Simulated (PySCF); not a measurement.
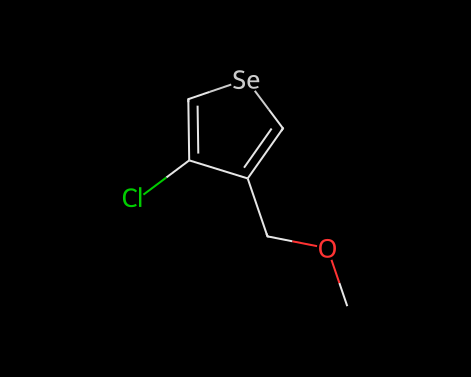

A structural formula.

Transcribe the drawing into SMILES.

Answer. COCc1c[se]cc1Cl

Give the formula, hydrogens included.

Answer. C6H7ClOSe.

An optimisation with GFN2-xTB gave a structure of which point group?

Answer. C1. Other conformers may differ.

More results for the same structure follow; atom numbers are the same in all pictures, views and colours differ. The geometry was computed by an optimisation with GFN2-xTB. No frequency run is at hand to confirm it as a minimum.

**Shape**

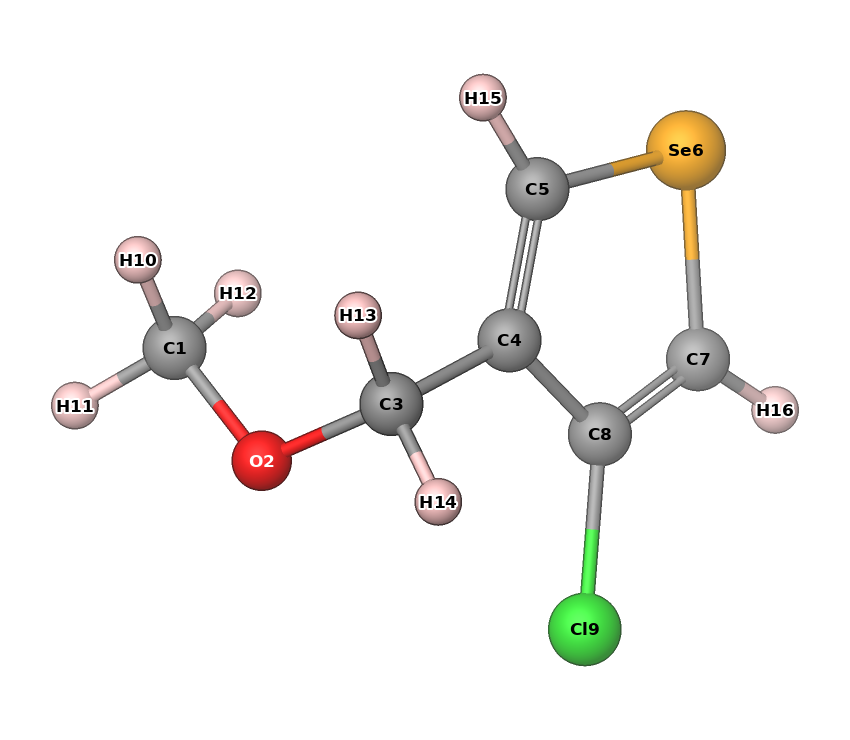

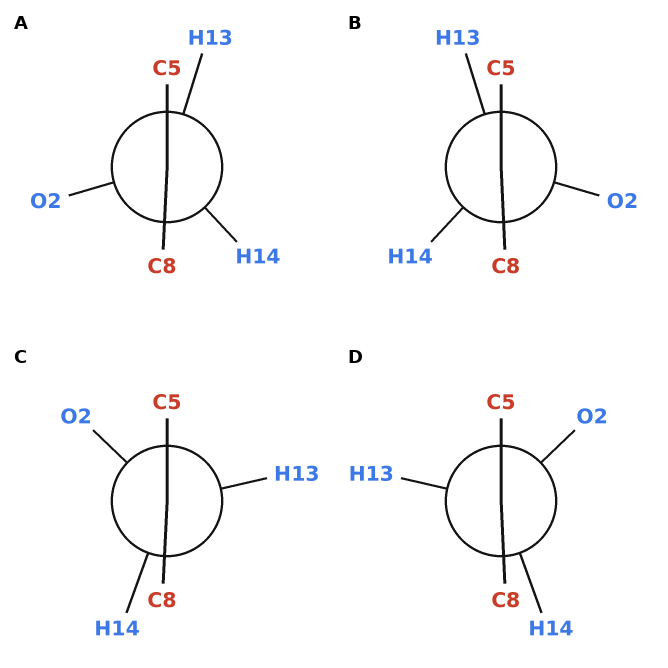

Depth is shown by fading: the farther an atom, the more it takes the colour of the background. Bonds that would overlap in a projection are set slightly apart. No frequency run is at hand to confirm it as a minimum.

Which Newman projection shows the view along C4–C3, with C4 in front?

Answer. B. The torsion angle C5–C4–C3–O2 is 106°, anticlinal.

**Electronic properties**

No frequency run is at hand to confirm it as a minimum. Properties computed with PBE0/pcSseg-1, gas phase (PySCF 2.14.0).

Predict the main results.

- dipole moment: 2.50 D
- HOMO energy (Kohn–Sham orbital): −6.90 eV
- LUMO energy (Kohn–Sham orbital): −0.94 eV
- HOMO–LUMO gap: 5.95 eV

**NMR shielding**

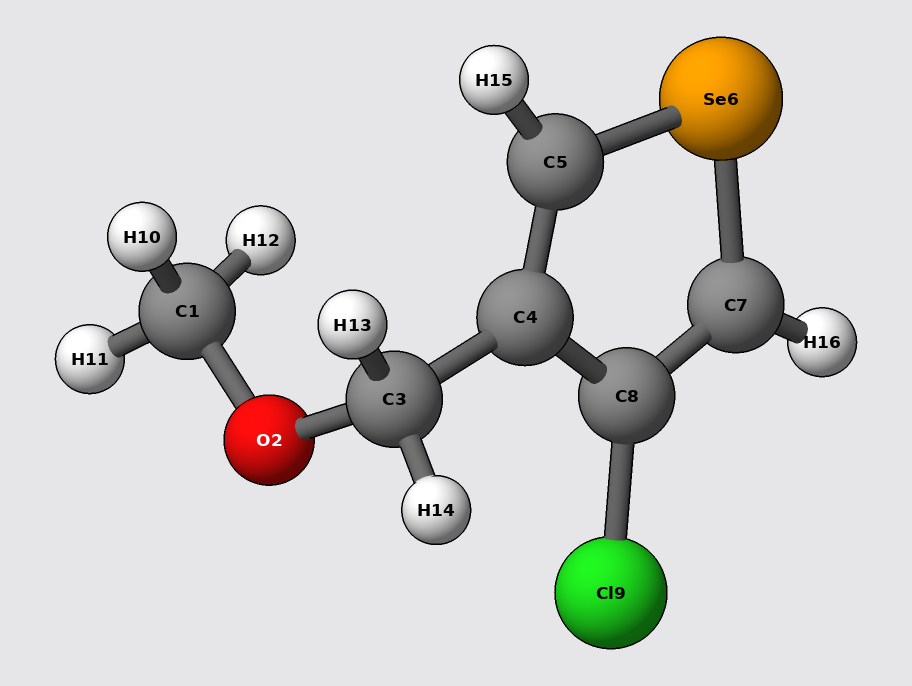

No frequency run is at hand to confirm it as a minimum. Level of theory: GIAO PBE0/pcSseg-1 NMR shielding, non-relativistic, gas phase (PySCF 2.14.0). Principal shieldings σ11 ≤ σ22 ≤ σ33, span Ω = σ33 − σ11, skew κ = 3(σiso − σ22)/Ω.

Give the shielding tensors of the O atoms.

| atom | σ11 | σ22 | σ33 | σiso | Ω | κ |
| --- | --- | --- | --- | --- | --- | --- |
| O2 | 252.4 | 309.9 | 346.5 | 302.9 | 94.0 | −0.22 |

Shieldings and span in ppm.

**Ring current**

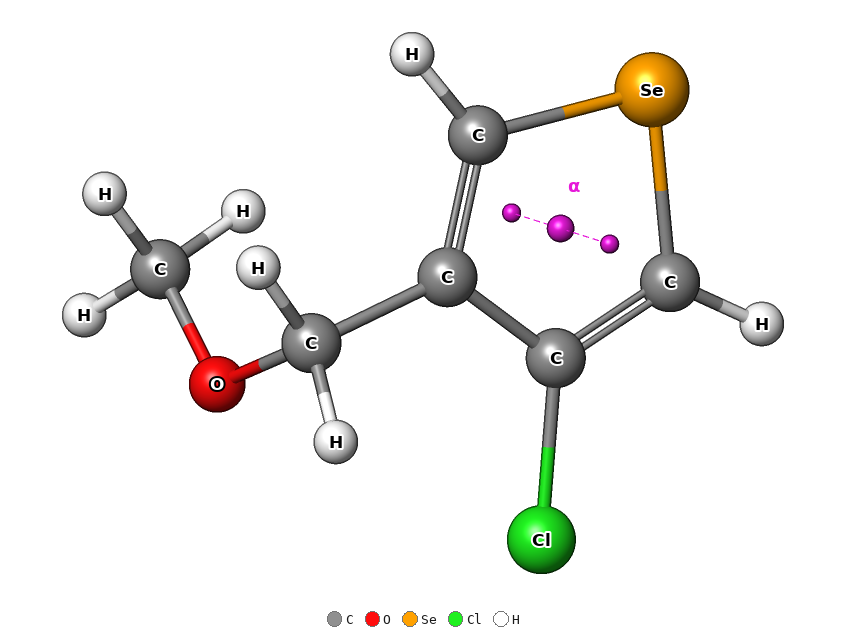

The small points mark where nucleus-independent chemical shifts (NICS) were computed: at the centre of each lettered ring and 1 Å above and below it. No frequency run is at hand to confirm it as a minimum. Properties computed with GIAO PBE0/pcSseg-1 NMR shielding, non-relativistic, gas phase (PySCF 2.14.0).

Give NICS(0), NICS(1) and the out-of-plane component NICS(1)zz for each ring (means of the two sides).

```csv
ring,members,NICS(0),NICS(1),NICS(1)zz
α,C4Se,−12.3,−10.3,−22.4
```

Values in ppm.

What do the values say about the ring currents?

Answer. Ring α: diatropic, as in an aromatic ring. NICS is one index among several.

**Charges**

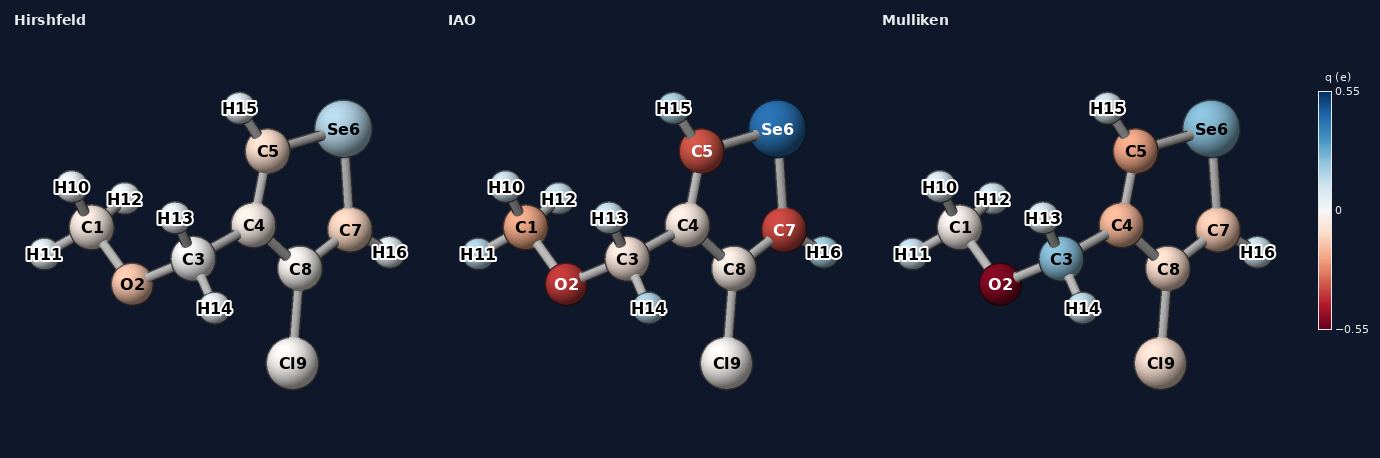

Atomic charges of one calculation by 3 schemes, on one colour scale. No frequency run is at hand to confirm it as a minimum. Method: PBE0/pcSseg-1 (PySCF 2.14.0).

Which scheme gives the most polar picture (largest mean size of the charges)?

Answer. The IAO charges are the largest in size here, and the Hirshfeld charges the smallest.

On which atom do the schemes disagree most?

Answer. On O2 (from −0.51 to −0.15 e).

List the charges (e), one line for each set of equivalent atoms.

```csv
atom,Hirshfeld,IAO,Mulliken
C1,−0.05,−0.20,−0.02
O2,−0.15,−0.38,−0.51
C3,0.00,−0.06,0.23
C4,−0.03,−0.05,−0.18
C5,−0.09,−0.35,−0.21
Se6,0.16,0.41,0.23
C7,−0.11,−0.36,−0.14
C8,−0.01,−0.04,−0.09
Cl9,−0.01,−0.01,−0.08
H10,0.03,0.12,0.08
H11,0.05,0.16,0.12
H12,0.03,0.13,0.11
H13,0.04,0.12,0.10
H14,0.04,0.17,0.14
H15,0.05,0.17,0.10
H16,0.06,0.18,0.12
```

Mulliken values depend strongly on the basis set and can even reverse the polarity of a bond. The geometry is semi-empirical. Around Se such bond lengths and angles can be off by a tenth of an ångström or more and by several degrees, and values that hang on the shape move with them.

Time and hardware: the PBE0/pcSseg-1 NMR shielding run behind this (16 atoms in its input) took 44 s of wall time on one thread (processor not recorded).
